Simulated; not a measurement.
# Run report: GdIrF, band-structure calculation

The run: band-structure calculation of GdIrF (6 atoms in the cell). Method and program: DFT PBE, scalar-relativistic, plane waves, PAW, spin-polarised.

The structure was made by a generator, so it may or may not be a known phase. Figures and captions count atoms from 1; the log counts them from 0 in places.

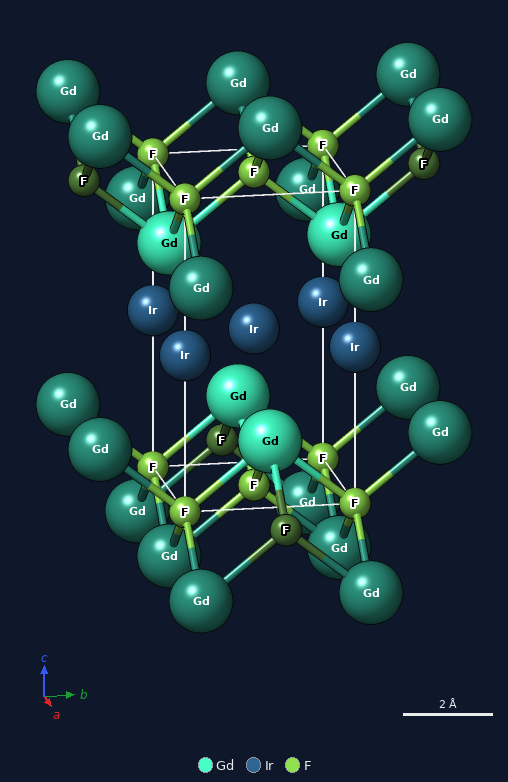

*The structure as given in the input (ball-and-stick view of the cell of the calculation, seen slightly off an axis; neighbours outside the cell are drawn fainter). An atom can appear more than once, as a periodic image.*

Key numbers:

```tsv
quantity	value
outcome	converged
space group (tolerance 0.01 Å)	P4/nmm (129)
electrons treated	84
free energy	−44158.0896 eV
Fermi energy	14.597 eV
gap on the k-point mesh	none (metallic)
net moment of the cell	−14.09 μB
integrated absolute moment	14.10 μB
pressure	−0.01 GPa
largest force (length of the vector)	0.001 eV/Å
hardware	1 thread of Arm Neoverse N1, 54 GiB of memory available, shared host
wall time	6.3 min
peak memory	0.95 GiB
```

Notes:

Notes on the run: the state was not tested for a lower one. Spin–orbit coupling is left out, which matters for Ir.

The input:
```yaml
crystal:
  lattice:
    - [3.8930224022, 0.0, 0.0]
    - [0.0, 3.8930224022, 0.0]
    - [0.0, 0.0, 7.3053853119]
  atoms:
    - { symbol: Gd, position: [0.5, 0.0, 0.7869691605], spin: -7.49 }
    - { symbol: Gd, position: [0.0, 0.5, 0.2130308395], spin: -7.49 }
    - { symbol: Ir, position: [0.0, 0.0, 0.5] }
    - { symbol: Ir, position: [0.5, 0.5, 0.5] }
    - { symbol: F, position: [0.0, 0.0, 0.0] }
    - { symbol: F, position: [0.5, 0.5, 0.0] }
basis:
  ecutwfc: 420
kpoints:
  mp_grid: { grid: [10, 10, 6] }
  band_path:
    path:
      - [[0.0, 0.0, 0.0], [0.0, 0.5, 0.0], [0.5, 0.5, 0.0], [0.0, 0.0, 0.0], [0.0, 0.0, 0.5], [0.0, 0.5, 0.5], [0.5, 0.5, 0.5], [0.0, 0.0, 0.5]]
      - [[0.0, 0.5, 0.0], [0.0, 0.5, 0.5]]
      - [[0.5, 0.5, 0.0], [0.5, 0.5, 0.5]]
    npoints: 14
hamiltonian:
  xc: pbe
scf:
  occupations: { method: gaussian, width: 0.1 }
  n_extra_bands: 15
output:
  forces: true
  stress: true
  eigenvalues: true
  populations: true
  dos: { projected: true, de: 0.02, nscf_kmesh: { grid: [12, 12, 8] } }
  bader: true
  write_density: true
  write_potential: true
  elf: true
  volumetric_format: npy
magnetization:
  spin_polarized: true
checkpoint:
  read: start.run
  write: ck
  compress: false
  write_wavefunctions: false
  write_every: 100000
```

Run as:
```bash
dft run input.yaml --threads 1 --pin off --max-ram 2560MiB --backend cpu --events-out ev --progress --plain --runs-dir out
```

What the program printed:
```
Warning: the band count 57 (scf.n_extra_bands) hosts the net moment |M| = 14.9800 μB (N_el = 84) but caps the reachable moment at 2·n_bands − N_el = 30.0000 μB, below the 60 bands that the automatic rule leaves for it — a moment growing past the seed, or the majority channel's smearing tail, pins there with fewer empty majority states than that count leaves; raise or omit scf.n_extra_bands unless the cap is intended
Warning: checkpoint.read: spin seed differs: saved 9190ebcefdfe…, current 5485bd4f65f2…; the loaded state replaces the seed-built initial guess (but the starting_ns of a DFT+U solve that opens without the state's occupation matrices), so the run may converge into the producing seed's basin, or, where the symmetry group that follows from this deck's starting moments and starting_ns does not hold the saved magnetisation, lose that magnetisation at its first build. Where atoms have moved since the state was saved, this difference can also decide whether moments are moved with them. A self-consistent run of this deck without the state starts from its starting moments and, under a DFT+U term, its starting_ns
Gd: projections on atomic orbitals take those of the free atom [Kr 4d10] 4f7 5s2 5p6 5d1 6s2, of charge +0.00 (hamiltonian.pseudopotentials.projection_atoms); the dataset's partial waves leave at most 2.5e-4 of an orbital's norm unspanned inside its sphere
scf.n_extra_bands = 15 over 42 filled bands (N_el = 84.0): the run solves 57 bands
Engine: dft, aarch64-unknown-linux-gnu
Pseudopotentials: kind: paw
Pseudopotential: Gd, paw, valence charge 18, recommended cutoff 420 eV (normal), Gd.paw
Pseudopotential: Ir, paw, valence charge 17, recommended cutoff 420 eV (normal), Ir.paw
Pseudopotential: F, paw, valence charge 7, recommended cutoff 420 eV (normal), F.paw
Functional definition: PBE
  parameter kappa = 0.804
  parameter beta = 0.06672455060314922
  exchange = pbe_x(kappa = kappa, mu = beta*pi^2/3)
  correlation = pbe_c(beta = beta)
Crystal: 6 atoms, lattice volume = 110.718 Å³
Basis set: ecut = 420 eV, 2169 PW (Γ), exchange–correlation on 54×54×100 points (8 copies of the dense FFT grid, shifted against one another)
Bands: 57, of which v1, the nominal top of the filled ones, is band 42 counted from 1 (41 counted from 0)
Symmetry: 16 space group operations
Space group: P4/nmm (ITA 129), of the structure as read, at distance tolerance 4.8e-5 Å
Magnetic group: BNS 129.411 (UNI 1071), of the structure as read, at distance tolerance 4.8e-5 Å
k-points: 84 of 600
Non-local potential: Gd, projectors of the file, l = 0: 3, l = 1: 2, l = 2: 2, l = 3: 3
Non-local potential: Ir, projectors of the file, l = 0: 3, l = 1: 2, l = 2: 2, l = 3: 1
Non-local potential: F, projectors of the file, l = 0: 2, l = 1: 2, l = 2: 1
PAW form: soft (Blöchl's): semilocal exchange-correlation on the pseudo side does not see the compensation charge
PAW one-centre angular grid: Gd, 590 points (default); XC on 64 Gauss nodes
PAW one-centre angular grid: Ir, 590 points (default); XC on 64 Gauss nodes
PAW one-centre angular grid: F, 110 points (default); XC on 64 Gauss nodes
Initial density: read from a saved state, or passed on in memory by an earlier SCF of this step, an earlier step, the calling program or the single point that the run made first
Starting moments: Σ|m| = 14.98 μB on 2 of 6 sites; this step starts from the density that it was given
Initial wavefunctions: pseudopotential atomic-orbital guess
Functional: x = pbe(κ = 0.804, μ = 0.2195149727645171), c = pbe(β = 0.06672455060314922)
iter 1 solved again at ethr=7.01e-8 eV; its pass at ethr=3.10e-3 eV (dr2=5.89e-5 eV) is discarded
SCF iter   1: F=—  HF=-44158.089578 eV  |F-HF|=—  |Δ(HF+E_count)|=         —  Δρ=6.93e-7 (↑4.32e-7 ↓6.93e-7)  dr2=1.34e-9  dr2_m=5.79e-11  M=-14.091 μB ∫|m|=14.099 μB  β_m=0.30  ethr=7.01e-8  ⟨swp⟩=4.1  Hψ=61411  notcnv=0
eigensolver tolerance schedule: the retry pair's looser diagonalisation over-reported the residual by 43805.37 of it (diagonalisation noise at 102.25 of the residual, at the tolerance the schedule requests for it); recorded, not acted on — ethr = c·dr2/N_el stays at c = 1.0e-1
preconditioner: auto → Kerker (q_TF=auto, 2.606 Å⁻¹)  [metal: Δε(μ)=0.025 eV  Ē_g=10.616 eV  σ=0.100 eV  W_gap=0.14  n_scr=38 (ndim 8)  ℏωp=28.2 eV  f_vac=0.067  D(μ)=2.94/eV (n_scr^D=16)]
spin=Collinear: Kerker preconditioning applied to the charge; magnetization (m = ρ↑ − ρ↓) channel mixes plain (no charge-response kernel on spin).
SCF iter   2: F=-44158.089577 eV  HF=-44158.089577 eV  |F-HF|=5.38e-10  |Δ(HF+E_count)|=   2.89e-7  Δρ=3.22e-7 (↑3.22e-7 ↓2.85e-7)  dr2=5.60e-10  dr2_m=1.23e-11  M=-14.091 μB ∫|m|=14.099 μB  ethr=1.60e-12  ⟨swp⟩=11.9  Hψ=69456  notcnv=0
SCF 1 converged in 2 iterations: F = -44158.089577 eV  dr2 = 5.60e-10
  greatest PAW one-centre occupation: 1.000 electrons in one spin orbital (limit 2), on the Ir atom at site 3 (counted from 0), in its partial waves of l = 0
NSCF: frozen V_eff on 129 k-points
NSCF: frozen V_eff on 140 k-points
SCF converged after 2 iterations
Magnetization: -14.0913 μB (34.9544 up, 49.0456 down)
Absolute magnetization: 14.1008 μB (∫|ρ↑−ρ↓|, with the PAW one-centre terms)
Spin contamination: 0.0751 ħ² per cell (⟨S²⟩ above its minimum at these occupations)
Per-site moments (μB) at R_I (Å): [(-6.809490195289963, 1.0280183228226945), (-6.809490195289963, 1.0280183228226945), (-0.018321928719199125, 1.1355227977115399), (-0.018321928719199018, 1.1355227977115399), (-0.009608420331266706, 1.0280183228226945), (-0.009608420331267123, 1.0280183228226945)]
Free energy (F): -44158.089577 eV
Harris-Foulkes:  -44158.089577 eV  (|F-HF|=5.38e-10)
Internal energy: -44158.074854 eV  (E = F + TS)
E sigma→0 (E₀):  -44158.082216 eV
Entropy (-TS):   -0.014724 eV (-2.454 meV/atom)
Fermi energy:    14.597100 eV
--- Per-component energies (eV) ---
  E_band       = -443.907459
  E_kinetic    = 2463.561631
  E_local      = -8645.762029  (includes V_loc(G=0)·N_el)
  E_nonlocal   = 881.873829
  E_hartree    = 3488.130765
  E_xc         = -1161.168896
  E_vxc        = -1309.265908  (∫ρ·V_xc dr)
  E_paw        = -31751.649734  (= ΣΔE_a)
  E_vpaw       = -810.579854  (= ΣTr[D̂ρ^β])
  E_aug_tail   = 0.004183  (compensation charges beyond the density's cutoff)
  E_ewald      = -9433.064604
  E_smearing   = -0.014724  (= −TS)
  E_closure    = -0.000000  (closes the sum)
  Σ components = -44158.089577   (vs F -44158.089577, Δ=0.00e0)
--- Forces (eV/Å), atoms counted from 1 ---
  atom   1  Gd     0.00000000     0.00000000    -0.00092223
  atom   2  Gd     0.00000000     0.00000000     0.00092223
  atom   3  Ir     0.00000000     0.00000000     0.00000000
  atom   4  Ir     0.00000000     0.00000000     0.00000000
  atom   5  F     -0.00000000     0.00000000     0.00000000
  atom   6  F      0.00000000     0.00000000    -0.00000000
  max |Σ_I F_I| component: 5.20e-18 eV/Å
--- Stress (GPa, compression-positive) ---
       -0.011705       0.000000       0.000000
        0.000000      -0.011705       0.000000
        0.000000       0.000000      -0.007022
  P = ⅓ Tr σ = -0.0101 GPa (-0.101 kbar)
--- Band table (eV; the first three rows and the last of 168) ---
  k-point 0 ↑: bands = ["-76.6903", "-76.6538", "-33.7903", "-33.7903", "-33.5175", "-33.4647", "-33.4647", "-33.4389", "-27.3322", "-27.3049", "-11.1587", "-10.4795", "-5.6572", "-5.6572", "-5.6030", "-5.6030", "-5.5705", "-5.3262", "7.0196", "7.0196", "7.0869", "7.4249", "8.3083", "8.4945", "8.4945", "10.0411", "10.2668", "11.2442", "11.6481", "11.6481", "12.2670", "14.0700", "14.0700", "14.4822", "15.1472", "15.4288", "15.4288", "15.4395", "15.4395", "15.5379", "15.5403", "15.6060", "15.6361", "15.6458", "15.6458", "15.6549", "15.6882", "15.6882", "15.8517", "17.2190", "17.3996", "17.5643", "17.9427", "17.9427", "18.4185", "18.5588", "18.8394"]
  k-point 1 ↑: bands = ["-76.6903", "-76.6538", "-33.7903", "-33.7903", "-33.5175", "-33.4647", "-33.4647", "-33.4389", "-27.3305", "-27.3066", "-11.1585", "-10.4795", "-5.6612", "-5.6612", "-5.5990", "-5.5990", "-5.5889", "-5.3071", "7.0165", "7.0165", "7.0334", "7.4157", "8.3750", "8.4983", "8.4983", "10.0429", "10.2669", "11.3286", "11.6525", "11.6525", "12.3329", "14.0602", "14.0602", "14.2262", "15.1416", "15.4176", "15.4176", "15.4479", "15.4479", "15.5132", "15.5670", "15.6043", "15.6459", "15.6503", "15.6503", "15.6547", "15.6911", "15.6911", "15.8513", "17.0566", "17.2191", "17.3918", "17.9148", "17.9148", "18.5306", "18.8357", "19.1397"]
  k-point 2 ↑: bands = ["-76.6903", "-76.6538", "-33.7903", "-33.7903", "-33.5175", "-33.4647", "-33.4647", "-33.4389", "-27.3260", "-27.3111", "-11.1580", "-10.4795", "-5.6680", "-5.6680", "-5.6198", "-5.5921", "-5.5921", "-5.2749", "6.9407", "7.0102", "7.0102", "7.3970", "8.4936", "8.5060", "8.5060", "10.0465", "10.2670", "11.5418", "11.6612", "11.6612", "12.4736", "13.7124", "14.0403", "14.0403", "15.1274", "15.4060", "15.4060", "15.4544", "15.4544", "15.4953", "15.5888", "15.6010", "15.6379", "15.6600", "15.6600", "15.6960", "15.6960", "15.7176", "15.8486", "16.5338", "17.2094", "17.2191", "17.8617", "17.8617", "18.5943", "18.9958", "19.1949"]
  k-point 83 ↓: bands = ["-76.6808", "-76.6808", "-33.8447", "-33.8447", "-33.4825", "-33.4825", "-33.4453", "-33.4453", "-30.3380", "-30.3380", "-11.0418", "-11.0418", "-8.0044", "-8.0044", "-7.8129", "-7.8129", "-7.5538", "-7.5538", "6.6218", "6.6218", "7.6337", "7.6337", "8.5512", "8.5512", "9.9447", "9.9447", "10.2282", "10.2282", "10.2657", "10.2657", "10.2893", "10.2893", "10.3484", "10.3484", "10.3686", "10.3686", "10.4645", "10.4645", "10.5646", "10.5646", "11.2474", "11.2474", "12.4893", "12.4893", "13.5024", "13.5024", "14.1533", "14.1533", "14.5496", "14.5496", "16.4627", "16.4627", "17.0717", "17.0717", "18.3495", "18.3495", "19.8736"]
--- Löwdin populations: 6 sites ---
  site symbol       q [e]    m [muB]
     0     Gd     17.4546    -7.0082
     1     Gd     17.4546    -7.0082
     2     Ir     16.9232    -0.0187
     3     Ir     16.9232    -0.0187
     4      F      7.4469    -0.0128
     5      F      7.4469    -0.0128
  spilling = 0.004175 (of n_electrons = 84.000000)
--- Bader charges: 6 sites ---
  site symbol  charge [e]  shift [e]    m [muB]
     0     Gd      1.7481     0.0001    -6.9475
     1     Gd      1.7481     0.0001    -6.9475
     2     Ir     -0.9129     0.0001    -0.0726
     3     Ir     -0.9129     0.0001    -0.0726
     4      F     -0.8351     0.0001    -0.0255
     5      F     -0.8351     0.0001    -0.0255
  estimated error of the sums over rays = 5.5e-4 e
```

File populations.tsv:
```
# site	symbol	l	j	q_up	q_dn
# orbitals = lowdin
# n_electrons = 84.000000
# spilling = 0.004175
# projection_atom_Gd: [Kr 4d10] 4f7 5s2 5p6 5d1 6s2
0	Gd	0_5S	-	0.990008	0.988360
0	Gd	0_6S	-	0.241048	0.273269
0	Gd	1_5P	-	2.984024	2.990006
0	Gd	2_5D	-	0.815303	0.984324
0	Gd	3_4F	-	0.192796	6.995440
1	Gd	0_5S	-	0.990008	0.988360
1	Gd	0_6S	-	0.241048	0.273269
1	Gd	1_5P	-	2.984024	2.990006
1	Gd	2_5D	-	0.815303	0.984324
1	Gd	3_4F	-	0.192796	6.995440
2	Ir	0_5S	-	0.986969	0.987234
2	Ir	0_6S	-	0.486416	0.480256
2	Ir	1_5P	-	2.988042	2.989425
2	Ir	2_5D	-	3.990839	4.014021
3	Ir	0_5S	-	0.986969	0.987234
3	Ir	0_6S	-	0.486416	0.480256
3	Ir	1_5P	-	2.988042	2.989425
3	Ir	2_5D	-	3.990839	4.014021
4	F	0_2S	-	0.930123	0.932787
4	F	1_2P	-	2.786898	2.797052
5	F	0_2S	-	0.930123	0.932787
5	F	1_2P	-	2.786898	2.797052
```

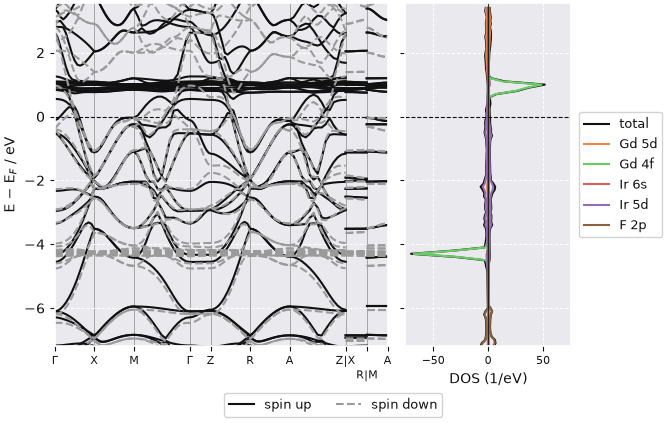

*Band structure along Γ–X–M–Γ–Z–R–A–Z|X–R|M–A and density of states (projected on Löwdin-orthogonalised atomic shells), with energies from the Fermi level.*

Bands cross the Fermi level: a metal at this level of theory.

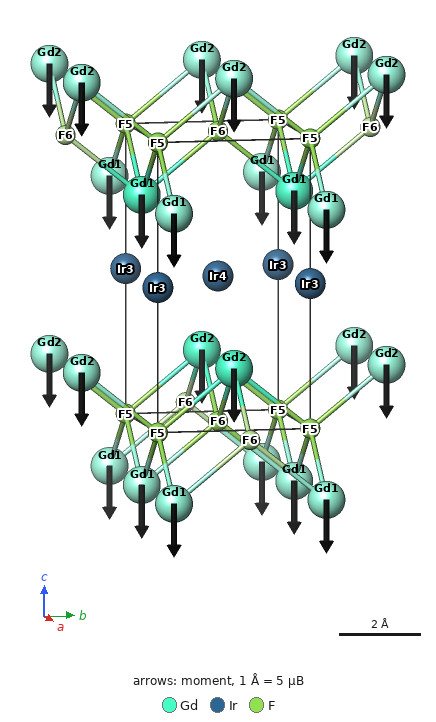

*Magnetic moments of the sites as black arrows (ball-and-stick view of the cell of the calculation, seen slightly off an axis; neighbours outside the cell are drawn fainter; atoms are numbered from 1 in the order of the input); small moments hardly show. The run is collinear, so the axis drawn is arbitrary.*

Site moments: Gd1, Gd2 (−6.81 μB). They are counted near the atoms and needn't add up to the moment of the cell.

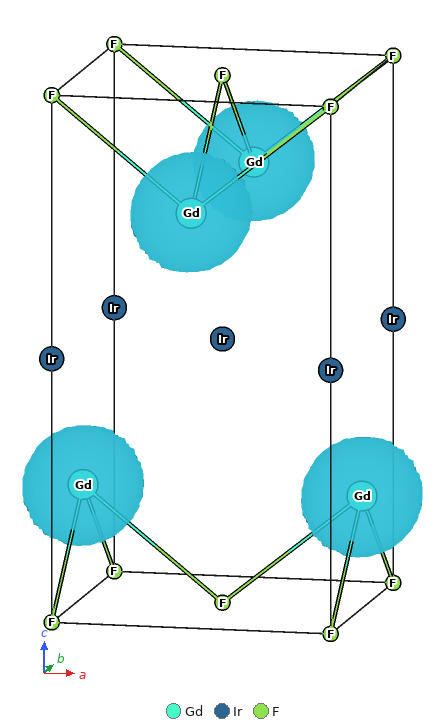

*Isosurface of the magnetisation density (up minus down) at −0.4 e/Å³ (cyan), seen slightly off an axis. Sticks mark near contacts. The outline is the cell set on symmetry axes.*

The cell of the calculation (6 atoms) carries 14.1 μB net. The fields are those of the smooth PAW valence density.

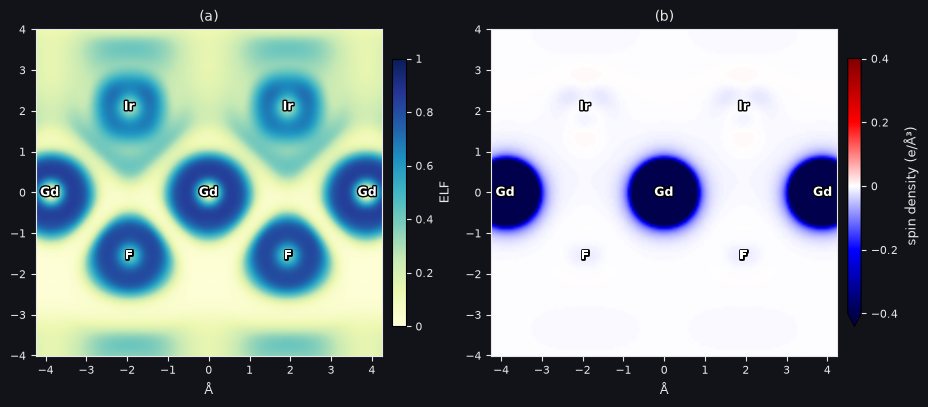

*(a) ELF; (b) magnetisation density (up minus down) on the (100) plane of the conventional cell.*

Atoms in the plane: Gd, Ir and F. Gd–F (2.49 Å): the ELF is about 0.10 at the midpoint (a polar contact without a shared pair, in a metal). Gd–Ir (2.86 Å): the ELF is about 0.25 at the midpoint; no localised pair between them. The strong features right at Gd and Ir lie inside the PAW spheres (semicore, d or f shells) and say nothing about bonding. The cell of the calculation (6 atoms) carries 14.1 μB net.
